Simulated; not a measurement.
# Infrared lines of ZnH₂

ZnH₂ (space group P3̄m1, No. 164), a = 2.737 Å and c = 4.310 Å. Zone-centre modes computed with PBEsol by linear response, at the computed lattice constants. Each line is drawn with a width of 8 cm⁻¹, chosen for the plot; the lines are those of transverse modes, and the longitudinal ones of polar modes lie higher.

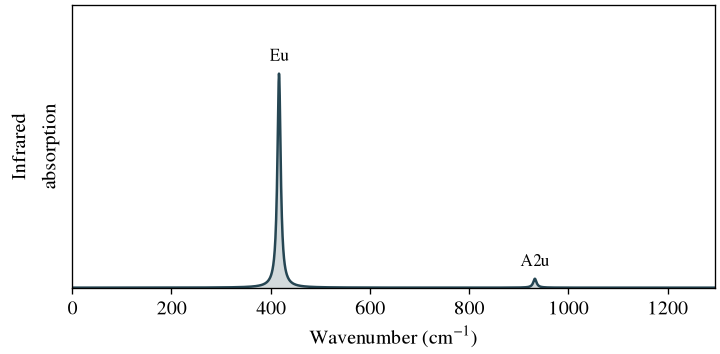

The primitive cell has three atoms, so there are 6 optical modes at the zone centre; they fall on four frequencies. The strongest infrared line is the Eu one at 417.1 cm⁻¹.

This is a hypothetical crystal: its structure was drawn up for calculations, not measured.

Cost of the run (DFPT phonons, PBEsol, ZnH2, 3 atoms, k-mesh 12×12×6, cutoff 420 eV): 52 s of wall time on 2 threads of Arm Neoverse V1, shared host.
